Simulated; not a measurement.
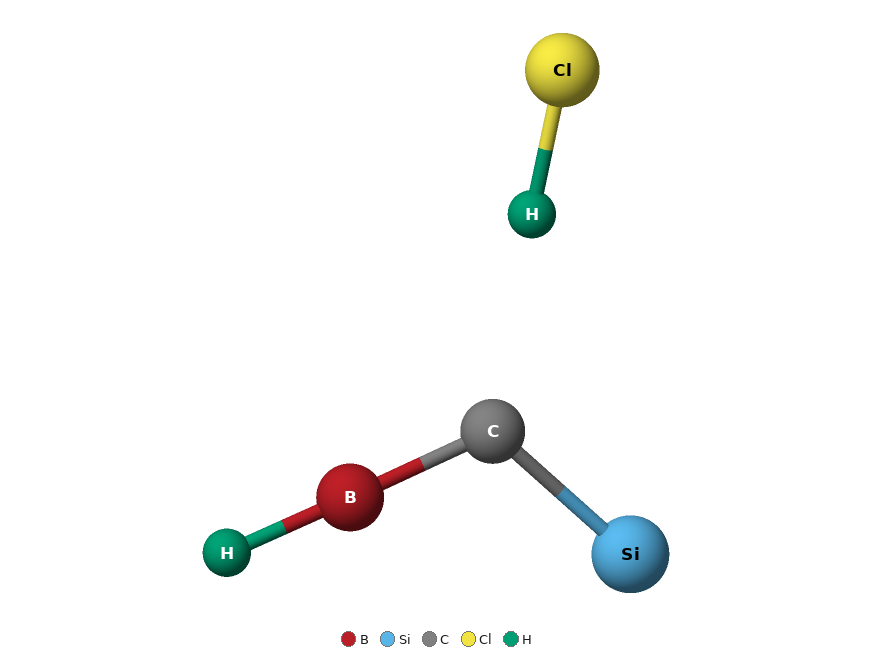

The picture shows a molecular structure as a ball-and-stick model. Every bond is drawn as one stick, whatever its order.

The computed structure is the end point of a PBE0-D4/def2-TZVP optimisation. No frequency run is at hand to confirm it as a minimum.

Identify the structure.

The species is CH₂BClSi. Judged by distances it falls into 2 fragments: CHBSi, HCl. This geometry has Cs symmetry. All atoms lie on one plane. Coordination: 1 B linear; 1 C bent.

Timing: the PBE0-D4/def2-TZVP run behind this (6 atoms in its input) took 1.9 min of wall time on 2 threads of Intel Xeon Platinum 8175M. The host was shared, and the program was a development build.
